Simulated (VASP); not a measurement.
**P$_{2}$S: geometry relaxation (part 1 of 5)**

P$_{2}$S (P4₂/nmc, 6 atoms in the cell), computed with Kohn-Sham DFT of a periodic cell, PBE, VASP PAW PBE potentials, recommended, no spin polarisation (VASP 6.6.1).

The structure was built on a prototype by a generator; it need not be a known phase. It belongs to a series of runs on one base structure; here: pressure_gpa = 30.

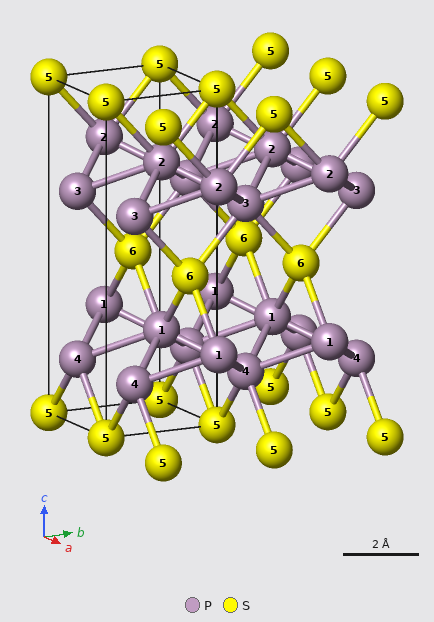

Fig. 1: The structure as given in the input (ball-and-stick view of the cell of the calculation, repeated 2 × 2 × 1, seen slightly off an axis; atoms are numbered from 1 in the order of the input).

INCAR:
```
SYSTEM = P2S
PREC     = Accurate       ! precision mode
ENCUT    = 600            ! plane-wave cutoff, eV
EDIFF    = 1E-6           ! SCF threshold, eV
ISMEAR   = -1             ! smearing method
SIGMA    = 0.05           ! smearing width, eV
LREAL    = .FALSE.        ! projectors in reciprocal space
LASPH    = .TRUE.         ! aspherical terms in the spheres
NELM     = 80             ! most SCF steps
ALGO     = Normal         ! electronic algorithm
ISIF     = 3              ! what is computed and relaxed
LWAVE    = .FALSE.        ! write WAVECAR
LCHARG   = .FALSE.        ! write CHGCAR
GGA      = PE             ! functional
IBRION   = 2              ! ionic algorithm
NSW      = 60             ! ionic steps
EDIFFG   = -0.01          ! ionic threshold
PSTRESS  = 300
```

KPOINTS:
```
regular mesh
0
G
  6 6 3
  0 0 0
```

POSCAR:
```
P2S
1.0
    3.3294100000      0.0000000000      0.0000000000
    0.0000000000      3.3294100000      0.0000000000
    0.0000000000      0.0000000000      9.1991400000
P S
4 2
Direct
    0.0000000000      0.5000000000      0.3030700000
    0.0000000000      0.5000000000      0.8030700000
    0.5000000000      0.0000000000      0.6969300000
    0.5000000000      0.0000000000      0.1969300000
    0.0000000000      0.0000000000      0.0000000000
    0.5000000000      0.5000000000      0.5000000000
```

Run on 1 thread of AMD EPYC (Zen 5), 176 GiB of memory available, shared host.

Command:
```bash
cat potpaw_PBE.64/P/POTCAR potpaw_PBE.64/S/POTCAR > POTCAR
mpirun -np 1 vasp_std > vasp.out
```

OSZICAR:
```
N       E                     dE             d eps       ncg     rms          rms(c)
DAV:   1     0.145102849709E+03    0.14510E+03   -0.15166E+04   800   0.156E+03
DAV:   2    -0.156422533845E+02   -0.16075E+03   -0.15432E+03  1048   0.229E+02
DAV:   3    -0.264336948767E+02   -0.10791E+02   -0.10344E+02  1036   0.565E+01
DAV:   4    -0.268308446916E+02   -0.39715E+00   -0.37443E+00  1056   0.106E+01
DAV:   5    -0.268419053817E+02   -0.11061E-01   -0.10932E-01  1064   0.162E+00    0.158E+01
DAV:   6    -0.267572257959E+02    0.84680E-01   -0.10283E-01  1040   0.163E+00    0.959E+00
DAV:   7    -0.267368028610E+02    0.20423E-01   -0.11115E-01   948   0.194E+00    0.422E-01
DAV:   8    -0.267354999119E+02    0.13029E-02   -0.14164E-02   932   0.766E-01    0.224E-01
DAV:   9    -0.267354168034E+02    0.83109E-04   -0.13983E-03  1060   0.205E-01    0.126E-01
DAV:  10    -0.267355048248E+02   -0.88021E-04   -0.30023E-04  1084   0.996E-02    0.419E-02
DAV:  11    -0.267355171943E+02   -0.12370E-04   -0.53891E-05  1052   0.488E-02    0.123E-02
DAV:  12    -0.267355197895E+02   -0.25952E-05   -0.11852E-05   900   0.203E-02    0.636E-03
DAV:  13    -0.267355207000E+02   -0.91051E-06   -0.20120E-06   648   0.935E-03
   1 F= -.76417167E+01 E0= -.76196459E+01  d E =-.764172E+01
       N       E                     dE             d eps       ncg     rms          rms(c)
DAV:   1    -0.312239926166E+02   -0.44885E+01   -0.43995E+02   880   0.139E+02    0.456E+01
DAV:   2    -0.232251710992E+02    0.79988E+01   -0.26769E+01  1004   0.315E+01    0.274E+01
DAV:   3    -0.197257982875E+02    0.34994E+01   -0.66736E+00   876   0.143E+01    0.114E+01
DAV:   4    -0.196349374112E+02    0.90861E-01   -0.18405E-01  1056   0.287E+00    0.840E+00
DAV:   5    -0.194426832494E+02    0.19225E+00   -0.43016E-01   912   0.382E+00    0.295E+00
DAV:   6    -0.194399117511E+02    0.27715E-02   -0.19914E-02   960   0.102E+00    0.202E+00
DAV:   7    -0.194381030905E+02    0.18087E-02   -0.15123E-02   880   0.656E-01    0.778E-01
DAV:   8    -0.194379531037E+02    0.14999E-03   -0.16693E-03   904   0.264E-01    0.272E-01
DAV:   9    -0.194379632220E+02   -0.10118E-04   -0.45589E-05   996   0.485E-02    0.108E-01
DAV:  10    -0.194379373689E+02    0.25853E-04   -0.83978E-05   876   0.519E-02    0.188E-02
DAV:  11    -0.194379395479E+02   -0.21790E-05   -0.21497E-05   996   0.259E-02    0.300E-02
DAV:  12    -0.194379378757E+02    0.16723E-05   -0.56179E-06   864   0.131E-02    0.352E-03
DAV:  13    -0.194379380619E+02   -0.18626E-06   -0.49497E-07   472   0.453E-03
   2 F= -.77457975E+01 E0= -.77399584E+01  d E =-.104081E+00
       N       E                     dE             d eps       ncg     rms          rms(c)
DAV:   1    -0.277372755949E+02   -0.82993E+01   -0.81085E+01   940   0.483E+01    0.159E+01
DAV:   2    -0.257232250629E+02    0.20141E+01   -0.46329E+00   928   0.136E+01    0.597E+00
DAV:   3    -0.250877751333E+02    0.63545E+00   -0.12938E+00   896   0.625E+00    0.381E+00
DAV:   4    -0.250252741217E+02    0.62501E-01   -0.90240E-02  1016   0.170E+00    0.243E+00
DAV:   5    -0.250137217704E+02    0.11552E-01   -0.18699E-02   984   0.767E-01    0.105E+00
DAV:   6    -0.250128910672E+02    0.83070E-03   -0.14475E-03   968   0.244E-01    0.412E-01
DAV:   7    -0.250127254677E+02    0.16560E-03   -0.36606E-04   956   0.115E-01    0.925E-02
DAV:   8    -0.250127240027E+02    0.14650E-05   -0.30326E-05   924   0.353E-02    0.306E-02
DAV:   9    -0.250127235745E+02    0.42817E-06   -0.25342E-06   696   0.103E-02
   3 F= -.10147433E+02 E0= -.10129523E+02  d E =-.250572E+01
       N       E                     dE             d eps       ncg     rms          rms(c)
DAV:   1    -0.249105781563E+02    0.10215E+00   -0.83324E-02   888   0.165E+00    0.510E-01
DAV:   2    -0.249086050582E+02    0.19731E-02   -0.46256E-03   924   0.434E-01    0.222E-01
DAV:   3    -0.249079235009E+02    0.68156E-03   -0.16333E-03   892   0.215E-01    0.693E-02
DAV:   4    -0.249078896290E+02    0.33872E-04   -0.72647E-05   992   0.560E-02    0.416E-02
DAV:   5    -0.249078896118E+02    0.17182E-07   -0.17808E-05   936   0.254E-02    0.128E-02
DAV:   6    -0.249078912255E+02   -0.16137E-05   -0.70606E-07   488   0.559E-03    0.591E-03
DAV:   7    -0.249078923659E+02   -0.11404E-05   -0.29824E-07   452   0.366E-03    0.229E-03
DAV:   8    -0.249078924961E+02   -0.13019E-06   -0.60480E-08   428   0.170E-03
   4 F= -.10150543E+02 E0= -.10132701E+02  d E =-.250883E+01
       N       E                     dE             d eps       ncg     rms          rms(c)
DAV:   1    -0.248294776250E+02    0.78415E-01   -0.45194E-02   896   0.122E+00    0.375E-01
DAV:   2    -0.248283983572E+02    0.10793E-02   -0.25151E-03   928   0.320E-01    0.164E-01
DAV:   3    -0.248280278618E+02    0.37050E-03   -0.88892E-04   892   0.159E-01    0.514E-02
DAV:   4    -0.248280106337E+02    0.17228E-04   -0.39715E-05   988   0.413E-02    0.306E-02
DAV:   5    -0.248280117230E+02   -0.10892E-05   -0.95382E-06   932   0.186E-02    0.950E-03
DAV:   6    -0.248280129876E+02   -0.12646E-05   -0.40365E-07   472   0.421E-03    0.443E-03
DAV:   7    -0.248280138648E+02   -0.87725E-06   -0.16579E-07   452   0.273E-03
   5 F= -.10149922E+02 E0= -.10132045E+02  d E =-.250820E+01
       N       E                     dE             d eps       ncg     rms          rms(c)
DAV:   1    -0.248148962030E+02    0.13117E-01   -0.90235E-01   888   0.574E+00    0.146E+00
DAV:   2    -0.248176743356E+02   -0.27781E-02   -0.65128E-02   992   0.170E+00    0.272E-01
DAV:   3    -0.248165955944E+02    0.10787E-02   -0.30485E-03  1068   0.340E-01    0.160E-01
DAV:   4    -0.248162683418E+02    0.32725E-03   -0.69553E-04   984   0.161E-01    0.598E-02
DAV:   5    -0.248162515348E+02    0.16807E-04   -0.13449E-04   972   0.700E-02    0.207E-02
DAV:   6    -0.248162535614E+02   -0.20267E-05   -0.10821E-05   952   0.215E-02    0.157E-02
DAV:   7    -0.248162549011E+02   -0.13397E-05   -0.10708E-06   512   0.740E-03    0.248E-03
DAV:   8    -0.248162549234E+02   -0.22234E-07   -0.26504E-07   476   0.345E-03
   6 F= -.10167083E+02 E0= -.10148918E+02  d E =-.171611E-01
       N       E                     dE             d eps       ncg     rms          rms(c)
DAV:   1    -0.248074468133E+02    0.88081E-02   -0.97324E-02   896   0.189E+00    0.484E-01
DAV:   2    -0.248076959848E+02   -0.24917E-03   -0.70790E-03   988   0.566E-01    0.931E-02
DAV:   3    -0.248075723838E+02    0.12360E-03   -0.35266E-04  1056   0.115E-01    0.579E-02
DAV:   4    -0.248075341538E+02    0.38230E-04   -0.79206E-05   968   0.544E-02    0.197E-02
DAV:   5    -0.248075319612E+02    0.21926E-05   -0.17491E-05   964   0.254E-02    0.640E-03
DAV:   6    -0.248075323872E+02   -0.42605E-06   -0.14283E-06   516   0.814E-03
   7 F= -.10168160E+02 E0= -.10149740E+02  d E =-.182384E-01
       N       E                     dE             d eps       ncg     rms          rms(c)
DAV:   1    -0.249764774954E+02   -0.16895E+00   -0.19572E-01   920   0.254E+00    0.763E-01
DAV:   2    -0.249721386147E+02    0.43389E-02   -0.10371E-02   916   0.645E-01    0.313E-01
DAV:   3    -0.249705332183E+02    0.16054E-02   -0.32204E-03   888   0.304E-01    0.102E-01
DAV:   4    -0.249704283633E+02    0.10485E-03   -0.17951E-04  1016   0.823E-02    0.578E-02
DAV:   5    -0.249704086221E+02    0.19741E-04   -0.28841E-05   904   0.328E-02    0.168E-02
DAV:   6    -0.249704034964E+02    0.51257E-05   -0.34124E-06   740   0.111E-02    0.836E-03
DAV:   7    -0.249704024133E+02    0.10831E-05   -0.27082E-07   456   0.362E-03    0.215E-03
DAV:   8    -0.249704019670E+02    0.44627E-06   -0.17749E-07   448   0.259E-03
   8 F= -.10168826E+02 E0= -.10149965E+02  d E =-.665484E-03
       N       E                     dE             d eps       ncg     rms          rms(c)
DAV:   1    -0.249017140042E+02    0.68688E-01   -0.37181E-02   900   0.111E+00    0.333E-01
DAV:   2    -0.249008899981E+02    0.82401E-03   -0.20059E-03   904   0.284E-01    0.137E-01
DAV:   3    -0.249005872457E+02    0.30275E-03   -0.61262E-04   876   0.132E-01    0.429E-02
DAV:   4    -0.249005724464E+02    0.14799E-04   -0.34327E-05  1016   0.363E-02    0.247E-02
DAV:   5    -0.249005740820E+02   -0.16356E-05   -0.57525E-06   876   0.148E-02    0.706E-03
DAV:   6    -0.249005750285E+02   -0.94649E-06   -0.52681E-07   464   0.457E-03
   9 F= -.10169763E+02 E0= -.10151124E+02  d E =-.160324E-02
       N       E                     dE             d eps       ncg     rms          rms(c)
DAV:   1    -0.249002805147E+02    0.29357E-03   -0.70864E-03   856   0.509E-01    0.419E-02
DAV:   2    -0.249002649565E+02    0.15558E-04   -0.35943E-04  1032   0.120E-01    0.341E-02
DAV:   3    -0.249002627692E+02    0.21873E-05   -0.28385E-05   956   0.331E-02    0.198E-02
DAV:   4    -0.249002605087E+02    0.22606E-05   -0.33253E-06   744   0.115E-02    0.855E-03
DAV:   5    -0.249002604376E+02    0.71121E-07   -0.23119E-06   568   0.954E-03
  10 F= -.10170119E+02 E0= -.10151356E+02  d E =-.356116E-03
       N       E                     dE             d eps       ncg     rms          rms(c)
DAV:   1    -0.248993248259E+02    0.93568E-03   -0.63812E-02   864   0.153E+00    0.113E-01
DAV:   2    -0.248992137848E+02    0.11104E-03   -0.32093E-03  1024   0.358E-01    0.121E-01
DAV:   3    -0.248992007483E+02    0.13036E-04   -0.23661E-04   940   0.963E-02    0.754E-02
DAV:   4    -0.248991779780E+02    0.22770E-04   -0.36283E-05  1040   0.360E-02    0.330E-02
DAV:   5    -0.248991758583E+02    0.21196E-05   -0.18594E-05  1008   0.266E-02    0.149E-02
DAV:   6    -0.248991758903E+02   -0.31990E-07   -0.14014E-06   524   0.785E-03
  11 F= -.10171163E+02 E0= -.10151853E+02  d E =-.139921E-02
       N       E                     dE             d eps       ncg     rms          rms(c)
DAV:   1    -0.248977220979E+02    0.14538E-02   -0.25466E-01   864   0.305E+00    0.228E-01
DAV:   2    -0.248976013389E+02    0.12076E-03   -0.12271E-02  1028   0.695E-01    0.320E-01
DAV:   3    -0.248975839546E+02    0.17384E-04   -0.70637E-04   944   0.168E-01    0.233E-01
DAV:   4    -0.248974774387E+02    0.10652E-03   -0.17457E-04  1008   0.784E-02    0.116E-01
DAV:   5    -0.248974667821E+02    0.10657E-04   -0.10437E-04  1012   0.631E-02    0.558E-02
DAV:   6    -0.248974653568E+02    0.14254E-05   -0.93902E-06   884   0.194E-02    0.304E-02
DAV:   7    -0.248974647511E+02    0.60564E-06   -0.11582E-06   496   0.633E-03
  12 F= -.10174225E+02 E0= -.10154411E+02  d E =-.446149E-02
       N       E                     dE             d eps       ncg     rms          rms(c)
DAV:   1    -0.249004692813E+02   -0.30039E-02   -0.10151E+00   860   0.609E+00    0.491E-01
DAV:   2    -0.248996822866E+02    0.78699E-03   -0.50616E-02  1020   0.140E+00    0.621E-01
DAV:   3    -0.248994883969E+02    0.19389E-03   -0.30639E-03   940   0.346E-01    0.420E-01
DAV:   4    -0.248990211874E+02    0.46721E-03   -0.76693E-04  1028   0.163E-01    0.191E-01
DAV:   5    -0.248989863700E+02    0.34817E-04   -0.32883E-04  1016   0.113E-01    0.876E-02
DAV:   6    -0.248989842693E+02    0.21007E-05   -0.33462E-05   912   0.363E-02    0.406E-02
DAV:   7    -0.248989837198E+02    0.54954E-06   -0.29549E-06   660   0.102E-02
  13 F= -.10187349E+02 E0= -.10169164E+02  d E =-.175855E-01
       N       E                     dE             d eps       ncg     rms          rms(c)
DAV:   1    -0.249861483098E+02   -0.87164E-01   -0.42204E+00   852   0.122E+01    0.972E-01
DAV:   2    -0.249834430151E+02    0.27053E-02   -0.19421E-01  1032   0.272E+00    0.875E-01
DAV:   3    -0.249799002061E+02    0.35428E-02   -0.11363E-02   956   0.647E-01    0.433E-01
DAV:   4    -0.249783736397E+02    0.15266E-02   -0.28862E-03  1024   0.320E-01    0.126E-01
DAV:   5    -0.249783725855E+02    0.10542E-05   -0.49523E-04  1028   0.138E-01    0.450E-02
DAV:   6    -0.249783799142E+02   -0.73287E-05   -0.26827E-05   888   0.333E-02    0.175E-02
DAV:   7    -0.249783828948E+02   -0.29805E-05   -0.25797E-06   576   0.119E-02    0.420E-03
DAV:   8    -0.249783829489E+02   -0.54080E-07   -0.39841E-07   488   0.456E-03
  14 F= -.10298077E+02 E0= -.10290921E+02  d E =-.128314E+00
       N       E                     dE             d eps       ncg     rms          rms(c)
DAV:   1    -0.249663033542E+02    0.12080E-01   -0.15885E+01   864   0.244E+01    0.236E+00
DAV:   2    -0.248501774507E+02    0.11613E+00   -0.13222E+00  1020   0.701E+00    0.194E+00
DAV:   3    -0.248483572378E+02    0.18202E-02   -0.16839E-01   952   0.246E+00    0.709E-01
DAV:   4    -0.248428976177E+02    0.54596E-02   -0.92206E-03  1076   0.565E-01    0.347E-01
DAV:   5    -0.248417135714E+02    0.11840E-02   -0.40758E-03   956   0.391E-01    0.973E-02
DAV:   6    -0.248417840473E+02   -0.70476E-04   -0.42404E-04   964   0.129E-01    0.531E-02
DAV:   7    -0.248417884802E+02   -0.44329E-05   -0.23014E-05   972   0.312E-02    0.186E-02
DAV:   8    -0.248417897438E+02   -0.12636E-05   -0.26385E-06   692   0.110E-02    0.545E-03
DAV:   9    -0.248417897593E+02   -0.15486E-07   -0.38945E-07   484   0.364E-03
  15 F= -.10255701E+02 E0= -.10246254E+02  d E =-.859377E-01
       N       E                     dE             d eps       ncg     rms          rms(c)
DAV:   1    -0.250129408527E+02   -0.17115E+00   -0.48726E+00   876   0.133E+01    0.144E+00
DAV:   2    -0.250001417879E+02    0.12799E-01   -0.34752E-01  1040   0.363E+00    0.939E-01
DAV:   3    -0.249979549245E+02    0.21869E-02   -0.31348E-02   956   0.106E+00    0.421E-01
DAV:   4    -0.249966913910E+02    0.12635E-02   -0.18334E-03  1076   0.256E-01    0.233E-01
DAV:   5    -0.249962796259E+02    0.41177E-03   -0.14394E-03   940   0.229E-01    0.681E-02
DAV:   6    -0.249962975251E+02   -0.17899E-04   -0.13116E-04   984   0.732E-02    0.316E-02
DAV:   7    -0.249962965349E+02    0.99017E-06   -0.44872E-06   900   0.138E-02
  16 F= -.10352407E+02 E0= -.10343448E+02  d E =-.182644E+00
       N       E                     dE             d eps       ncg     rms          rms(c)
DAV:   1    -0.249989119349E+02   -0.26144E-02   -0.12252E-02   884   0.672E-01    0.661E-02
DAV:   2    -0.249988471694E+02    0.64766E-04   -0.88528E-04  1024   0.186E-01    0.557E-02
DAV:   3    -0.249988450440E+02    0.21254E-05   -0.10848E-04   948   0.620E-02    0.229E-02
DAV:   4    -0.249988411985E+02    0.38455E-05   -0.55058E-06   920   0.143E-02    0.116E-02
DAV:   5    -0.249988400504E+02    0.11481E-05   -0.36003E-06   760   0.118E-02    0.308E-03
DAV:   6    -0.249988400225E+02    0.27874E-07   -0.46596E-07   456   0.454E-03
  17 F= -.10352397E+02 E0= -.10343497E+02  d E =-.182634E+00
       N       E                     dE             d eps       ncg     rms          rms(c)
DAV:   1    -0.249966764838E+02    0.21636E-02   -0.17379E-02   900   0.788E-01    0.195E-01
DAV:   2    -0.249967306355E+02   -0.54152E-04   -0.12210E-03   976   0.232E-01    0.362E-02
DAV:   3    -0.249967011322E+02    0.29503E-04   -0.55402E-05  1096   0.476E-02    0.206E-02
DAV:   4    -0.249966926593E+02    0.84729E-05   -0.21973E-05   960   0.276E-02    0.829E-03
DAV:   5    -0.249966927852E+02   -0.12585E-06   -0.15897E-06   512   0.831E-03
  18 F= -.10357563E+02 E0= -.10348552E+02  d E =-.516546E-02
       N       E                     dE             d eps       ncg     rms          rms(c)
DAV:   1    -0.249869324932E+02    0.97602E-02   -0.15758E-01   904   0.238E+00    0.586E-01
DAV:   2    -0.249874146219E+02   -0.48213E-03   -0.11044E-02   980   0.700E-01    0.109E-01
DAV:   3    -0.249871525092E+02    0.26211E-03   -0.51165E-04  1096   0.144E-01    0.619E-02
DAV:   4    -0.249870756086E+02    0.76901E-04   -0.19773E-04   948   0.827E-02    0.257E-02
DAV:   5    -0.249870748329E+02    0.77573E-06   -0.18363E-05  1072   0.255E-02    0.146E-02
DAV:   6    -0.249870759515E+02   -0.11186E-05   -0.68488E-07   516   0.576E-03    0.525E-03
DAV:   7    -0.249870764678E+02   -0.51630E-06   -0.29840E-07   476   0.350E-03
  19 F= -.10370062E+02 E0= -.10360929E+02  d E =-.176648E-01
       N       E                     dE             d eps       ncg     rms          rms(c)
DAV:   1    -0.249529386616E+02    0.34137E-01   -0.63885E-01   896   0.479E+00    0.120E+00
DAV:   2    -0.249547867222E+02   -0.18481E-02   -0.45572E-02   988   0.143E+00    0.221E-01
DAV:   3    -0.249537003808E+02    0.10863E-02   -0.22042E-03  1092   0.297E-01    0.125E-01
DAV:   4    -0.249533737382E+02    0.32664E-03   -0.83498E-04   968   0.170E-01    0.535E-02
DAV:   5    -0.249533671674E+02    0.65708E-05   -0.81706E-05  1028   0.538E-02    0.294E-02
DAV:   6    -0.249533695411E+02   -0.23737E-05   -0.39902E-06   808   0.132E-02    0.135E-02
DAV:   7    -0.249533707971E+02   -0.12561E-05   -0.96294E-07   496   0.655E-03    0.138E-03
DAV:   8    -0.249533708375E+02   -0.40385E-07   -0.28724E-07   464   0.342E-03
```

Time and hardware: the PBE cell relaxation behind this (6 atoms in its input) took 5.6 min on one MPI rank of AMD EPYC 9R45 (Zen 5). The machine was shared with other jobs.
